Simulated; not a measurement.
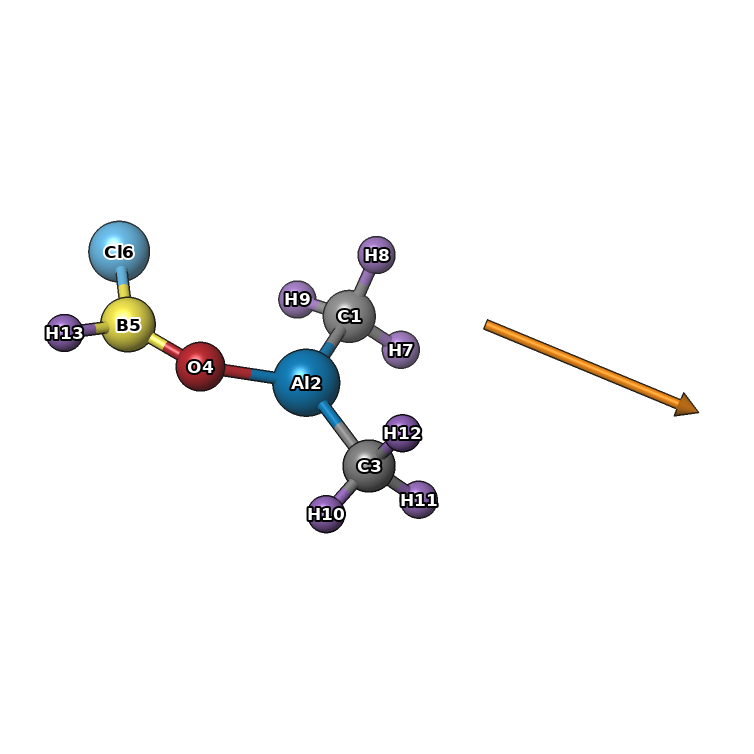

The arrow beside the molecule shows the direction of the dipole moment, from the negative to the positive end (its length means nothing). The computed structure is the end point of a PBE-D4/def2-SVP optimisation. No frequency run is at hand to confirm it as a minimum. Level of theory: RKS PBE-D4/def2-SVP.

**Estimate the dipole moment.**

2.57 D; it points from the side of H13 to the side of H11 (the outermost atoms at the two ends).

The run behind this (13 atoms in its input) took 39 s on 2 threads of AMD EPYC 7R13. The host was shared with other jobs. The program was a development build.
